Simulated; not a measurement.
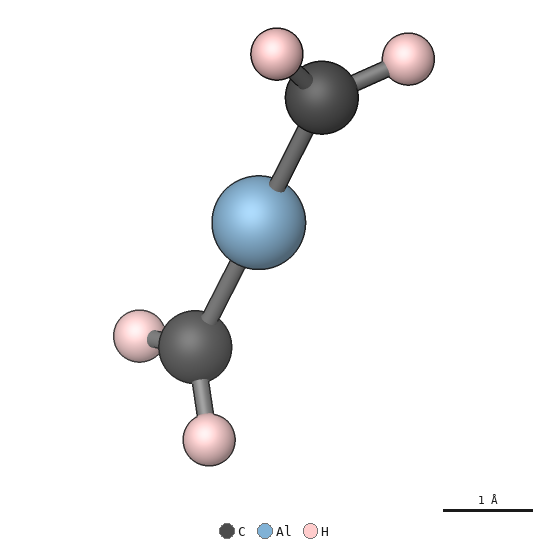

Every bond is drawn as one stick, whatever its order.

State: charge −1, singlet. Computed geometry: PBE0-D4/def2-TZVPD optimisation. No frequency run is at hand to confirm it as a minimum.

### Which formula does it have?

C2H4Al(-), 7 atoms: 2 carbon, 4 hydrogen and 1 aluminium.

### Which point group does it belong to?

D2d.

### How many sets of symmetry-equivalent atoms are there?

3: 2 C, 1 Al, 4 H.

Run time: the PBE0-D4/def2-TZVPD run behind this (7 atoms in its input) took 11 s of wall time on 2 threads of Intel Xeon Platinum 8488C. The host was shared with other jobs. The program was a development build.
